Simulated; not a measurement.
Nudged elastic band, with input and output: C$_{2}$H$_{5}$FOSSi

The run: nudged elastic band of C$_{2}$H$_{5}$FOSSi, SMILES OC1S[SiH2]C1F. Method and program: RKS PBE0/STO-3G.

One setting was made poor on purpose. It belongs to a series of runs on one base structure; here: band between the two ends. Figures and captions count atoms from 1; the log counts them from 0 in places.

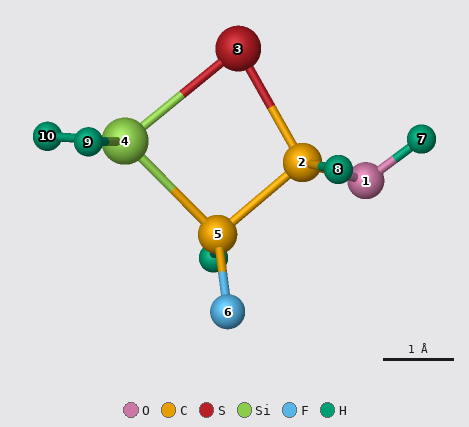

*The input geometry (ball-and-stick view, seen at a tilt; atoms are numbered from 1 in the order of the input).*

### Input file
```yaml
crystal:
  periodic: [false, false, false]
  atoms:
    - { symbol: O, position_ang: [0.608379, -1.535375, -1.393598] }
    - { symbol: C, position_ang: [0.431201, -0.880156, -0.121669] }
    - { symbol: S, position_ang: [1.739017, 0.371821, 0.355666] }
    - { symbol: Si, position_ang: [-0.009921, 1.522748, 0.685885] }
    - { symbol: C, position_ang: [-0.861839, 0.049176, -0.186992] }
    - { symbol: F, position_ang: [-2.0101, -0.538328, 0.344605] }
    - { symbol: H, position_ang: [1.351533, -2.206179, -1.197323] }
    - { symbol: H, position_ang: [0.313912, -1.623098, 0.701732] }
    - { symbol: H, position_ang: [-0.381722, 1.69312, 2.074934] }
    - { symbol: H, position_ang: [-0.091961, 2.807433, 0.022972] }
    - { symbol: H, position_ang: [-1.023299, 0.281938, -1.265512] }
basis:
  gaussian: { orbitals: STO-3G }
hamiltonian:
  xc: pbe0
neb:
  order_check: false
  images: 7
  f_tol: 0.03
  max_iterations: 23
  spring: 50.0
  final_atoms:
    - { symbol: O, position_ang: [1.04792345, -1.48563113, -1.2869252] }
    - { symbol: C, position_ang: [0.59362703, -0.83035892, -0.07842912] }
    - { symbol: S, position_ang: [1.78157817, 0.50120761, 0.39637524] }
    - { symbol: Si, position_ang: [-0.04970702, 1.53553562, 0.69234023] }
    - { symbol: C, position_ang: [-0.76902222, 0.01464377, -0.21580069] }
    - { symbol: F, position_ang: [-1.90150677, -0.64648558, 0.26115479] }
    - { symbol: H, position_ang: [0.44633242, -2.30954397, -1.31840462] }
    - { symbol: H, position_ang: [0.4667402, -1.56392813, 0.75308117] }
    - { symbol: H, position_ang: [-0.46397569, 1.66107762, 2.07422803] }
    - { symbol: H, position_ang: [-0.19082305, 2.82179939, 0.0426011] }
    - { symbol: H, position_ang: [-0.89596651, 0.24478371, -1.29952093] }
  initial_path:
    images:
      - { positions_ang: [[0.608379, -1.535375, -1.393598], [0.431201, -0.880156, -0.121669], [1.739017, 0.371821, 0.355666], [-0.009921, 1.522748, 0.685885], [-0.861839, 0.049176, -0.186992], [-2.0101, -0.538328, 0.344605], [1.351533, -2.206179, -1.197323], [0.313912, -1.623098, 0.701732], [-0.381722, 1.69312, 2.074934], [-0.091961, 2.807433, 0.022972], [-1.023299, 0.281938, -1.265512]] }
      - { positions_ang: [[0.67668007, -1.56764615, -1.35773842], [0.43767758, -0.85793042, -0.12916044], [1.71310583, 0.43196551, 0.25277749], [-0.01687822, 1.5135034, 0.69208054], [-0.8534412, 0.05645819, -0.23455827], [-2.00378858, -0.50819136, 0.29204062], [1.25089921, -2.28426044, -1.10908498], [0.35420939, -1.5603214, 0.71653861], [-0.33482421, 1.58656655, 2.11198347], [-0.14772486, 2.8194541, 0.07936834], [-1.01071501, 0.31350201, -1.29354697]] }
      - { positions_ang: [[0.74498113, -1.59991729, -1.32187883], [0.44415416, -0.83570484, -0.13665188], [1.68719467, 0.49211003, 0.14988898], [-0.02383545, 1.50425879, 0.69827607], [-0.8450434, 0.06374038, -0.28212454], [-1.99747716, -0.47805471, 0.23947624], [1.15026542, -2.36234187, -1.02084696], [0.39450678, -1.4975448, 0.73134522], [-0.28792642, 1.48001311, 2.14903295], [-0.20348872, 2.8314752, 0.13576468], [-0.99813101, 0.34506601, -1.32158194]] }
      - { positions_ang: [[0.8132822, -1.63218844, -1.28601925], [0.45063075, -0.81347925, -0.14414331], [1.6612835, 0.55225454, 0.04700046], [-0.03079267, 1.49501419, 0.70447161], [-0.8366456, 0.07102256, -0.32969081], [-1.99116574, -0.44791807, 0.18691186], [1.04963164, -2.44042331, -0.93260893], [0.43480417, -1.43476821, 0.74615184], [-0.24102863, 1.37345966, 2.18608242], [-0.25925258, 2.8434963, 0.19216102], [-0.98554702, 0.37663002, -1.34961691]] }
      - { positions_ang: [[0.88158326, -1.66445959, -1.25015967], [0.45710733, -0.79125367, -0.15163475], [1.63537233, 0.61239906, -0.05588805], [-0.0377499, 1.48576959, 0.71066715], [-0.82824781, 0.07830475, -0.37725708], [-1.98485432, -0.41778143, 0.13434749], [0.94899785, -2.51850474, -0.84437091], [0.47510157, -1.37199161, 0.76095845], [-0.19413084, 1.26690622, 2.22313189], [-0.31501644, 2.8555174, 0.24855736], [-0.97296303, 0.40819402, -1.37765188]] }
      - { positions_ang: [[0.92316831, -1.61975247, -1.25935105], [0.49123725, -0.80102998, -0.13333334], [1.67192379, 0.5846012, 0.05717777], [-0.04073918, 1.4982111, 0.70608542], [-0.81344141, 0.06238951, -0.33689298], [-1.96401743, -0.47495746, 0.16604931], [0.82333149, -2.46626455, -0.96287934], [0.47301122, -1.41997574, 0.75898913], [-0.26159206, 1.36544907, 2.18590593], [-0.28396809, 2.8470879, 0.1970683], [-0.9537139, 0.36734145, -1.35811914]] }
      - { positions_ang: [[0.96475335, -1.57504536, -1.26854243], [0.52536718, -0.8108063, -0.11503193], [1.70847525, 0.55680333, 0.1702436], [-0.04372846, 1.51065261, 0.70150369], [-0.79863501, 0.04647426, -0.29652889], [-1.94318055, -0.5321335, 0.19775114], [0.69766514, -2.41402436, -1.08138777], [0.47092088, -1.46795987, 0.75701981], [-0.32905327, 1.46399192, 2.14867996], [-0.25291975, 2.83865839, 0.14557923], [-0.93446477, 0.32648887, -1.3385864]] }
      - { positions_ang: [[1.0063384, -1.53033824, -1.27773382], [0.5594971, -0.82058261, -0.09673052], [1.74502671, 0.52900547, 0.28330942], [-0.04671774, 1.52309412, 0.69692196], [-0.78382862, 0.03055902, -0.25616479], [-1.92234366, -0.58930954, 0.22945296], [0.57199878, -2.36178416, -1.19989619], [0.46883054, -1.515944, 0.75505049], [-0.39651448, 1.56253477, 2.11145399], [-0.2218714, 2.83022889, 0.09409016], [-0.91521564, 0.28563629, -1.31905367]] }
      - { positions_ang: [[1.04792345, -1.48563113, -1.2869252], [0.59362703, -0.83035892, -0.07842912], [1.78157817, 0.50120761, 0.39637524], [-0.04970702, 1.53553562, 0.69234023], [-0.76902222, 0.01464377, -0.21580069], [-1.90150677, -0.64648558, 0.26115479], [0.44633242, -2.30954397, -1.31840462], [0.4667402, -1.56392813, 0.75308117], [-0.46397569, 1.66107762, 2.07422803], [-0.19082305, 2.82179939, 0.0426011], [-0.89596651, 0.24478371, -1.29952093]] }
```

Run as:
```bash
dft run input.yaml --threads 1 --pin off --max-ram 2048MiB --backend cpu --events-out ev --progress --plain --runs-dir out
```

### Output
```
Engine: dft, x86_64-unknown-linux-gnu
Functional definition: PBE0
  parameter a = 0.25
  parameter kappa = 0.804
  parameter beta = 0.06672455060314922
  exchange = (1 - a)*pbe_x(kappa = kappa, mu = beta*pi^2/3) + a*exact_x
  correlation = pbe_c(beta = beta)
617 factors; integrals over basis functions are off by at most 1.1e-5 eV
mean field evaluation 1: about -25312.1785 eV, gradient 2.6e1 eV
mean field evaluation 2: about -25311.9185 eV, gradient 2.9e1 eV
mean field evaluation 4: about -25314.4624 eV, gradient 7.5e-1 eV
mean field evaluation 8: about -25314.4483 eV, gradient 2.2e-2 eV
mean field -25314.44829281 eV, -930.2888160115 hartree, gradient 4.3e-5 eV, S^2 0.000000; 0 other end points of the search recorded, 0 dependent functions left out
the calculation of the forces begins
reference -25314.44830889 eV, -930.2888166025 hartree; 32, 32 occupied and 11, 11 virtual orbitals, 617 factors
618 factors; integrals over basis functions are off by at most 2.6e-5 eV
mean field evaluation 16: about -25311.3967 eV, gradient 3.2e1 eV
mean field -25314.37924686 eV, -930.2862786196 hartree, gradient 2.0e-5 eV, S^2 0.000000; 0 other end points of the search recorded, 0 dependent functions left out
[... from here on the field's lines of each further geometry are left out, up to the last ...]
NEB iter   1: max|band force component| = 8.256e0 eV/Å  barrier→ = 0.9685 eV  barrier← = 0.8994 eV  Δτ_max = 0.1929 Å  (199 SCF iters)
NEB iter   2: max|band force component| = 1.199e0 eV/Å  barrier→ = 0.2342 eV  barrier← = 0.1651 eV  Δτ_max = 0.0886 Å  (194 SCF iters)
NEB iter   3: max|band force component| = 3.877e-1 eV/Å  barrier→ = 0.1159 eV  barrier← = 0.0468 eV  CI = image 4  Δτ_max = 0.1221 Å  (178 SCF iters)
NEB iter   4: max|band force component| = 7.747e-1 eV/Å  barrier→ = 0.0961 eV  barrier← = 0.0270 eV  CI = image 5  Δτ_max = 0.0828 Å  (178 SCF iters)
NEB iter   5: max|band force component| = 1.804e-1 eV/Å  barrier→ = 0.0879 eV  barrier← = 0.0188 eV  CI = image 5  Δτ_max = 0.0896 Å  (172 SCF iters)
NEB iter   6: max|band force component| = 1.272e-1 eV/Å  barrier→ = 0.0852 eV  barrier← = 0.0161 eV  CI = image 5  Δτ_max = 0.0611 Å  (171 SCF iters)
NEB iter   7: max|band force component| = 1.141e-1 eV/Å  barrier→ = 0.0836 eV  barrier← = 0.0145 eV  CI = image 5  Δτ_max = 0.0299 Å  (178 SCF iters)
NEB iter   8: max|band force component| = 5.301e-2 eV/Å  barrier→ = 0.0833 eV  barrier← = 0.0143 eV  CI = image 5  Δτ_max = 0.0088 Å  (180 SCF iters)
the calculation of the forces begins
reference -25314.37600406 eV, -930.2861594490 hartree; 32, 32 occupied and 11, 11 virtual orbitals, 617 factors
617 factors; integrals over basis functions are off by at most 2.3e-5 eV
mean field -25314.36504772 eV, -930.2857568107 hartree, gradient 2.6e-5 eV, S^2 0.000000; 1 other end points of the search recorded, 0 dependent functions left out
the calculation of the forces begins
reference -25314.36506362 eV, -930.2857573950 hartree; 32, 32 occupied and 11, 11 virtual orbitals, 617 factors
NEB iter   9: max|band force component| = 2.935e-2 eV/Å  barrier→ = 0.0832 eV  barrier← = 0.0142 eV  CI = image 5  Δτ_max = 0.0000 Å  (315 SCF iters)
```

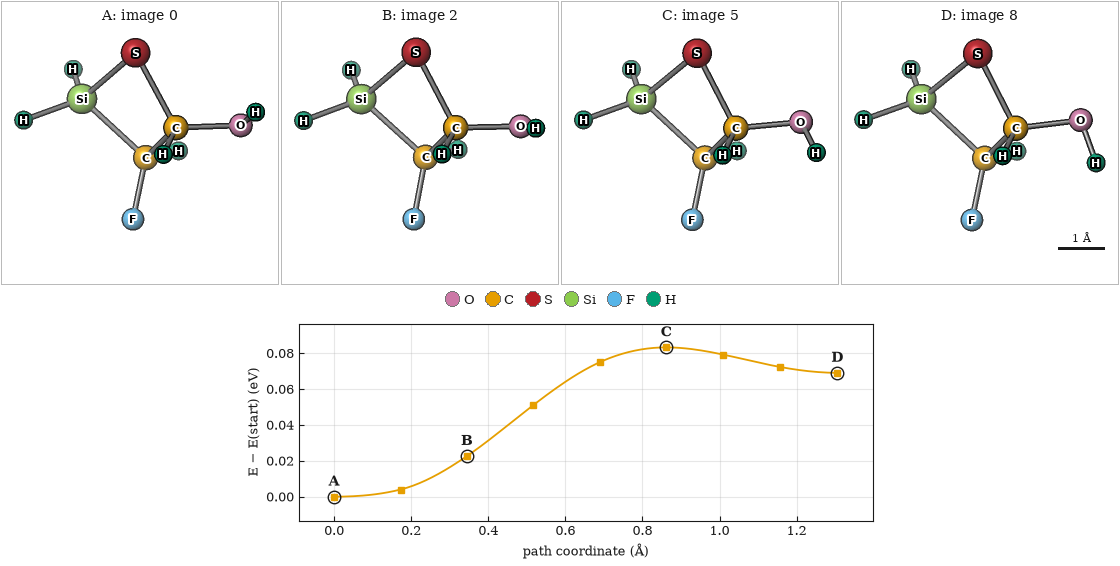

*Images of the last band (counted from 0; ball-and-stick, seen at a tilt) above the energy along the path; the line is a cubic interpolation that uses the forces.*

The highest image is number 5, 0.083 eV above the start and 0.014 eV above the end (the climbing image); the end lies 0.069 eV above the start. The path is 1.31 Å long. The band converged in 9 iterations.

```
Total energy: -25314.36506362 eV, -930.2857573950 hartree
Atom 0 at     0.896389    -1.466460    -1.381389 Å, force     0.001385     0.001157    -0.011666 eV/Å
Atom 1 at     0.549693    -0.820826    -0.132666 Å, force     0.004619     0.009890     0.009543 eV/Å
Atom 2 at     1.766753     0.506381     0.326294 Å, force    -0.006030    -0.003978    -0.000967 eV/Å
Atom 3 at    -0.045518     1.544028     0.699005 Å, force     0.019004     0.002259    -0.000946 eV/Å
Atom 4 at    -0.805804     0.038320    -0.201588 Å, force    -0.001544    -0.006791    -0.003190 eV/Å
Atom 5 at    -1.925123    -0.622425     0.305909 Å, force    -0.003255     0.001215     0.001611 eV/Å
Atom 6 at     0.758557    -2.453009    -1.172321 Å, force    -0.001420    -0.004665     0.003025 eV/Å
Atom 7 at     0.457119    -1.560894     0.692751 Å, force    -0.000428    -0.000631     0.002244 eV/Å
Atom 8 at    -0.413766     1.658912     2.094619 Å, force    -0.005365    -0.000096    -0.001290 eV/Å
Atom 9 at    -0.203925     2.837171     0.067506 Å, force    -0.007305    -0.000057     0.003198 eV/Å
Atom 10 at    -0.969175     0.281904    -1.277420 Å, force     0.000340     0.001696    -0.001562 eV/Å
Dipole moment:    -0.147523    -0.027487     0.171532 e Å
this run last wrote the band of iteration 9 to [file]
```

### The last band as extended XYZ (Å, eV, eV/Å)
```
11
Properties=species:S:1:pos:R:3:forces:R:3 image=0 energy=-25314.44829
O     0.6084   -1.5354   -1.3936   -0.0015   0.0007   0.0015
C     0.4312   -0.8802   -0.1217    0.0015   0.0015   0.0003
S     1.7390    0.3718    0.3557   -0.0013   0.0001   0.0001
Si   -0.0099    1.5227    0.6859    0.0039   0.0015   0.0027
C    -0.8618    0.0492   -0.1870   -0.0035  -0.0041  -0.0031
F    -2.0101   -0.5383    0.3446    0.0001   0.0008   0.0016
H     1.3515   -2.2062   -1.1973    0.0008  -0.0008  -0.0004
H     0.3139   -1.6231    0.7017    0.0003  -0.0007  -0.0011
H    -0.3817    1.6931    2.0749   -0.0009   0.0002  -0.0001
H    -0.0920    2.8074    0.0230   -0.0007  -0.0002  -0.0008
H    -1.0233    0.2819   -1.2655    0.0013   0.0009  -0.0007
11
Properties=species:S:1:pos:R:3:forces:R:3 image=1 energy=-25314.44430
O     0.6179   -1.5494   -1.3880   -0.0156  -0.0105   0.0001
C     0.4480   -0.8635   -0.1321   -0.0120  -0.0123   0.0060
S     1.7468    0.4130    0.3101   -0.0005  -0.0077  -0.0014
Si   -0.0160    1.5268    0.6928    0.0055  -0.0056  -0.0042
C    -0.8506    0.0561   -0.2007    0.0005   0.0068  -0.0007
F    -2.0010   -0.5475    0.3068   -0.0122   0.0052   0.0059
H     1.2804   -2.2884   -1.1540    0.0415   0.0300  -0.0057
H     0.3445   -1.5868    0.7093   -0.0119  -0.0011   0.0042
H    -0.3724    1.6545    2.0906    0.0037   0.0002  -0.0023
H    -0.1340    2.8256    0.0640    0.0079  -0.0021  -0.0031
H    -0.9983    0.3027   -1.2782   -0.0067  -0.0029   0.0012
11
Properties=species:S:1:pos:R:3:forces:R:3 image=2 energy=-25314.42564
O     0.6649   -1.5219   -1.4005   -0.0626  -0.0278  -0.0088
C     0.4745   -0.8478   -0.1401   -0.0055  -0.0094   0.0123
S     1.7539    0.4445    0.3151   -0.0085  -0.0235  -0.0162
Si   -0.0241    1.5346    0.6988    0.0218  -0.0109  -0.0064
C    -0.8363    0.0563   -0.2018   -0.0089   0.0118  -0.0039
F    -1.9768   -0.5693    0.3018   -0.0239   0.0126   0.0045
H     1.1637   -2.3695   -1.1357    0.1106   0.0515   0.0017
H     0.3786   -1.5781    0.6941   -0.0286  -0.0016   0.0122
H    -0.3849    1.6557    2.0960    0.0028  -0.0013  -0.0015
H    -0.1604    2.8321    0.0709    0.0117  -0.0019   0.0016
H    -0.9880    0.3065   -1.2781   -0.0089   0.0006   0.0046
11
Properties=species:S:1:pos:R:3:forces:R:3 image=3 energy=-25314.39719
O     0.7324   -1.4935   -1.4076   -0.0858  -0.0226  -0.0187
C     0.5017   -0.8348   -0.1432   -0.0092  -0.0043   0.0066
S     1.7593    0.4716    0.3187   -0.0088  -0.0185  -0.0112
Si   -0.0320    1.5408    0.7003    0.0196  -0.0156  -0.0045
C    -0.8250    0.0518   -0.1999   -0.0082   0.0216   0.0015
F    -1.9544   -0.5911    0.3079   -0.0185   0.0137   0.0021
H     1.0345   -2.4252   -1.1320    0.1320   0.0242   0.0140
H     0.4109   -1.5716    0.6847   -0.0257  -0.0050   0.0041
H    -0.3957    1.6594    2.0968    0.0024   0.0005  -0.0002
H    -0.1816    2.8359    0.0704    0.0097   0.0002   0.0032
H    -0.9850    0.2998   -1.2753   -0.0076   0.0057   0.0033
11
Properties=species:S:1:pos:R:3:forces:R:3 image=4 energy=-25314.37329
O     0.8099   -1.4739   -1.4033   -0.0481  -0.0005  -0.0327
C     0.5279   -0.8254   -0.1417    0.0149   0.0257   0.0165
S     1.7636    0.4963    0.3158   -0.0140  -0.0228  -0.0106
Si   -0.0397    1.5449    0.6986    0.0132  -0.0052   0.0027
C    -0.8153    0.0439   -0.1964   -0.0175   0.0064   0.0054
F    -1.9346   -0.6118    0.3177   -0.0146   0.0084   0.0028
H     0.8980   -2.4535   -1.1446    0.0800  -0.0128   0.0213
H     0.4435   -1.5646    0.6843   -0.0161  -0.0079  -0.0006
H    -0.4015    1.6628    2.0959    0.0019   0.0003  -0.0051
H    -0.2027    2.8369    0.0658    0.0060  -0.0011   0.0051
H    -0.9837    0.2875   -1.2713   -0.0057   0.0094  -0.0048
11
Properties=species:S:1:pos:R:3:forces:R:3 image=5 energy=-25314.36505
O     0.8964   -1.4665   -1.3814    0.0014   0.0012  -0.0117
C     0.5497   -0.8208   -0.1327    0.0046   0.0099   0.0095
S     1.7668    0.5064    0.3263   -0.0060  -0.0040  -0.0010
Si   -0.0455    1.5440    0.6990    0.0190   0.0023  -0.0009
C    -0.8058    0.0383   -0.2016   -0.0015  -0.0068  -0.0032
F    -1.9251   -0.6224    0.3059   -0.0033   0.0012   0.0016
H     0.7586   -2.4530   -1.1723   -0.0014  -0.0047   0.0030
H     0.4571   -1.5609    0.6928   -0.0004  -0.0006   0.0022
H    -0.4138    1.6589    2.0946   -0.0054  -0.0001  -0.0013
H    -0.2039    2.8372    0.0675   -0.0073  -0.0001   0.0032
H    -0.9692    0.2819   -1.2774    0.0003   0.0017  -0.0016
11
Properties=species:S:1:pos:R:3:forces:R:3 image=6 energy=-25314.36908
O     0.9608   -1.4689   -1.3523    0.0210   0.0011   0.0060
C     0.5662   -0.8213   -0.1186    0.0102   0.0125   0.0098
S     1.7712    0.5083    0.3443   -0.0025  -0.0056  -0.0044
Si   -0.0478    1.5418    0.6985    0.0098   0.0069   0.0033
C    -0.7945    0.0329   -0.2077    0.0005  -0.0177  -0.0110
F    -1.9183   -0.6287    0.2887    0.0019  -0.0029   0.0019
H     0.6429   -2.4266   -1.2119   -0.0356   0.0081  -0.0096
H     0.4625   -1.5600    0.7082    0.0053   0.0008   0.0068
H    -0.4280    1.6557    2.0911   -0.0068  -0.0009  -0.0032
H    -0.2031    2.8348    0.0660   -0.0055  -0.0006   0.0008
H    -0.9466    0.2752   -1.2856    0.0017  -0.0018  -0.0003
11
Properties=species:S:1:pos:R:3:forces:R:3 image=7 energy=-25314.37599
O     1.0126   -1.4772   -1.3188    0.0081   0.0011   0.0133
C     0.5811   -0.8240   -0.1002    0.0086  -0.0034   0.0034
S     1.7763    0.5067    0.3672    0.0030  -0.0003  -0.0011
Si   -0.0494    1.5388    0.6963    0.0121   0.0017   0.0010
C    -0.7821    0.0251   -0.2136    0.0017  -0.0116  -0.0060
F    -1.9100   -0.6372    0.2722    0.0010  -0.0030   0.0017
H     0.5371   -2.3776   -1.2612   -0.0273   0.0147  -0.0136
H     0.4646   -1.5599    0.7292    0.0049   0.0041   0.0064
H    -0.4449    1.6549    2.0844   -0.0089   0.0002  -0.0043
H    -0.1981    2.8304    0.0592   -0.0065  -0.0009  -0.0009
H    -0.9219    0.2631   -1.2941    0.0034  -0.0025  -0.0001
11
Properties=species:S:1:pos:R:3:forces:R:3 image=8 energy=-25314.37925
O     1.0479   -1.4856   -1.2869    0.0023  -0.0040  -0.0109
C     0.5936   -0.8304   -0.0784    0.0016   0.0102   0.0091
S     1.7816    0.5012    0.3964    0.0033  -0.0011   0.0029
Si   -0.0497    1.5355    0.6923    0.0172  -0.0005   0.0005
C    -0.7690    0.0146   -0.2158   -0.0079  -0.0020   0.0072
F    -1.9015   -0.6465    0.2612    0.0008  -0.0008   0.0010
H     0.4463   -2.3095   -1.3184   -0.0012  -0.0033  -0.0029
H     0.4667   -1.5639    0.7531   -0.0029   0.0008  -0.0013
H    -0.4640    1.6611    2.0742   -0.0083   0.0029  -0.0068
H    -0.1908    2.8218    0.0426   -0.0053  -0.0019   0.0026
H    -0.8960    0.2448   -1.2995    0.0003  -0.0003  -0.0014
```

### Summary

- outcome: converged
- barrier, forward: 0.083 eV
- barrier, backward: 0.014 eV
- hardware: 1 thread of AMD EPYC (Zen 3), 64 GiB of memory available, shared host
- wall time: 5.7 min
- peak memory: 0.13 GiB

### Remarks

A deliberately poor setting: spring. The order of the saddle point was not checked.
